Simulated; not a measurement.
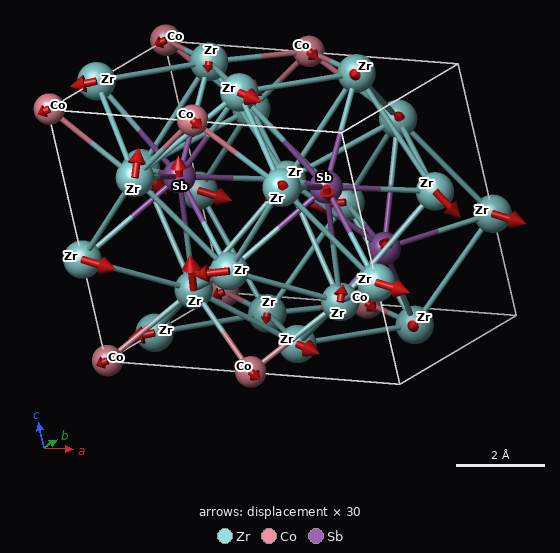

A relaxation of a crystal of Zr$_{12}$Co$_{2}$Sb$_{3}$ (a generated structure, set up in P1) (coarse preliminary run). The starting structure is drawn; red arrows show the displacements (the part carried along by the change of the cell is left out), 30 times their true length.

A ball-and-stick model of the cell of the calculation, seen slightly off an axis.

Case: 1 of 4 Sb atoms taken out at random, relaxed further on a centred mesh.

Level of theory: DFT PBE, scalar-relativistic, plane waves, PAW. (plane-wave cutoff 420 eV; k-point mesh 3 × 3 × 3; occupations gaussian; smearing width 0.1 eV; no spin polarisation; cell and atoms relaxed; force threshold 0.04 eV/Å; at most 25 steps)

> Atoms of which element are displaced furthest, and by how much?

Zirconium: up to 0.031 Å, against 0.017 Å for antimony.

> Describe the change and its energy.

The largest move relative to the cell is that of a Zr atom, 0.031 Å roughly along [0 1 3]. Largest moves by element: Zr 0.031 Å, Sb 0.017 Å, Co 0.010 Å. Cell: a 7.169 → 7.144 Å (−0.3 %), b 7.792 → 7.778 Å (−0.2 %), c 7.759 → 7.778 Å (+0.2 %), α 120.1° → 120.0°. Volume −0.2 %. Among the contacts that change: Zr–Zr 3.307 → 3.268 Å, Zr–Zr 3.294 → 3.257 Å, Zr–Zr 3.258 → 3.289 Å, Zr–Zr 3.201 → 3.229 Å. The space group (tolerance 0.01 Å) goes from Pm (No. 6) to P-6 (No. 174). Over 2 accepted moves (4 points after the start) the energy falls by 15.9 meV per cell of the calculation. The largest force component goes from 0.24 to 0.0045 eV/Å. Pressure: −0.07 GPa at the start and 0.01 GPa at the end. The line search rejected the trial step at point 1 of the run. The SCF was repeated once at an unchanged geometry on a basis and grid sized afresh for the cell, which shifted the energy by less than 0.05 meV per cell of the calculation at most. Cost: 64 s on 4 threads of Intel(R) Xeon(R) 6975P-C (Granite Rapids), on a shared host, peak memory 1.6 GiB.
